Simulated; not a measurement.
## Two runs on SbH$_{3}$

System: SbH$_{3}$.
Method of run 1: RKS PBE-D4/def2-SVPD.

Text and figures count atoms from 1; the logs count them from 0 in places.

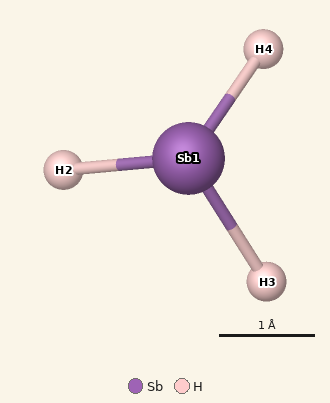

Fig. 1: The input geometry (ball-and-stick view, seen at a tilt; atoms are numbered from 1 in the order of the input). Sticks mark near contacts. Bond lengths as drawn: H–Sb 1.73 to 1.74 Å.

## Input file, run 1
```yaml
crystal:
  periodic: [false, false, false]
  atoms:
    - { symbol: Sb, position_ang: [-0.25705, -0.358472, 1.711478] }
    - { symbol: H, position_ang: [0.124717, 0.02176, 3.362115] }
    - { symbol: H, position_ang: [-0.413565, 1.326743, 1.345777] }
    - { symbol: H, position_ang: [1.423458, -0.30663, 1.29732] }
basis:
  gaussian: { orbitals: def2-SVPD }
hamiltonian:
  xc: pbe
  dispersion: d4
output:
  forces: true
```

Command:
```bash
dft run input.yaml --threads 1 --pin off --max-ram 2560MiB --backend cpu --events-out ev --progress --plain --runs-dir out
```

Hardware: 1 thread of Arm Neoverse V2, 24 GiB of memory available, shared host.

## Output (run 1)
```
Engine: dft, aarch64-unknown-linux-gnu
Functional definition: PBE
  parameter kappa = 0.804
  parameter beta = 0.06672455060314922
  exchange = pbe_x(kappa = kappa, mu = beta*pi^2/3)
  correlation = pbe_c(beta = beta)
556 factors; their error is unknown
mean field evaluation 1: about -6584.7669 eV, gradient 1.1e1 eV
mean field evaluation 2: about -6584.7489 eV, gradient 1.1e1 eV
mean field evaluation 4: about -6585.3014 eV, gradient 5.1e-1 eV
mean field evaluation 8: about -6585.2958 eV, gradient 2.7e-3 eV
mean field -6585.29578741 eV, -242.0051565136 hartree, gradient 1.3e-5 eV, S^2 0.000000; 0 other end points of the search recorded, 0 dependent functions left out
the calculation of the forces begins
reference -6585.29581651 eV, -242.0051575829 hartree; 13, 13 occupied and 43, 43 virtual orbitals, 556 factors
Total energy: -6585.33764518 eV, -242.0066947581 hartree
Atom 0 at    -0.257050    -0.358472     1.711478 Å, force    -0.004083    -0.006893     0.052101 eV/Å
Atom 1 at     0.124717     0.021760     3.362115 Å, force    -0.008982    -0.008348    -0.052190 eV/Å
Atom 2 at    -0.413565     1.326743     1.345777 Å, force     0.003933     0.010201     0.000148 eV/Å
Atom 3 at     1.423458    -0.306630     1.297320 Å, force     0.009132     0.005040    -0.000059 eV/Å
Dipole moment:    -0.055611    -0.061711    -0.026936 e Å
```

The input of run 2 differs as follows (lines with − go, lines with + come):
```diff
-    - { symbol: Sb, position_ang: [-0.25705, -0.358472, 1.711478] }
-    - { symbol: H, position_ang: [0.124717, 0.02176, 3.362115] }
-    - { symbol: H, position_ang: [-0.413565, 1.326743, 1.345777] }
-    - { symbol: H, position_ang: [1.423458, -0.30663, 1.29732] }
+    - { symbol: Sb, position_ang: [-0.187192, -0.128339, -2.674301] }
+    - { symbol: H, position_ang: [0.683026, 0.895723, -1.580728] }
+    - { symbol: H, position_ang: [0.251022, -1.517244, -1.735395] }
+    - { symbol: H, position_ang: [-1.624513, 0.066658, -1.726364] }
```

Predict how the results change.

The energy is the same within 0.01 kcal/mol. The largest force goes from 0.054 to 0.019 eV/Å.

## Output (run 2)
```
Engine: dft, aarch64-unknown-linux-gnu
Functional definition: PBE
  parameter kappa = 0.804
  parameter beta = 0.06672455060314922
  exchange = pbe_x(kappa = kappa, mu = beta*pi^2/3)
  correlation = pbe_c(beta = beta)
556 factors; their error is unknown
mean field evaluation 1: about -6584.7630 eV, gradient 1.1e1 eV
mean field evaluation 2: about -6584.7384 eV, gradient 1.1e1 eV
mean field evaluation 4: about -6585.3015 eV, gradient 5.1e-1 eV
mean field evaluation 8: about -6585.2959 eV, gradient 2.8e-3 eV
mean field -6585.29589022 eV, -242.0051602918 hartree, gradient 1.2e-5 eV, S^2 0.000000; 0 other end points of the search recorded, 0 dependent functions left out
the calculation of the forces begins
reference -6585.29591933 eV, -242.0051613614 hartree; 13, 13 occupied and 43, 43 virtual orbitals, 556 factors
Total energy: -6585.33775665 eV, -242.0066988548 hartree
Atom 0 at    -0.187192    -0.128339    -2.674301 Å, force    -0.003169    -0.004581     0.018315 eV/Å
Atom 1 at     0.683026     0.895723    -1.580728 Å, force    -0.000349    -0.000208    -0.004280 eV/Å
Atom 2 at     0.251022    -1.517244    -1.735395 Å, force     0.001347     0.002805    -0.007202 eV/Å
Atom 3 at    -1.624513     0.066658    -1.726364 Å, force     0.002171     0.001985    -0.006833 eV/Å
Dipole moment:     0.003921     0.005178    -0.088294 e Å
```

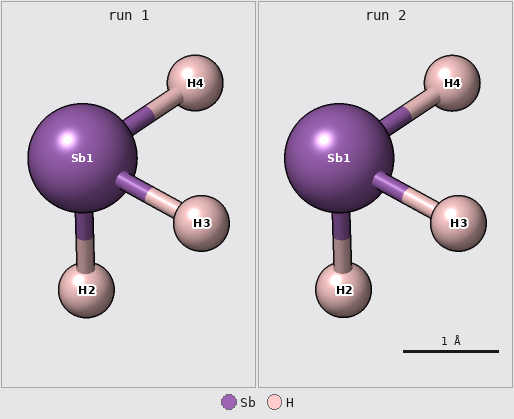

Fig. 2: The two input geometries at one scale (ball-and-stick view, seen at a tilt). The atoms keep their places after the best rigid fit (all moves are under 0.005 Å).

## The two runs side by side

| quantity | run 1 | run 2 |
| --- | --- | --- |
| outcome | converged | converged |
| total energy (hartree) | −242.006695 | −242.006699 |
| largest force (eV/Å) | 0.054 | 0.019 |
| basis functions | 56 | 56 |
| wall time (shared host) | 0.73 s | 0.72 s |
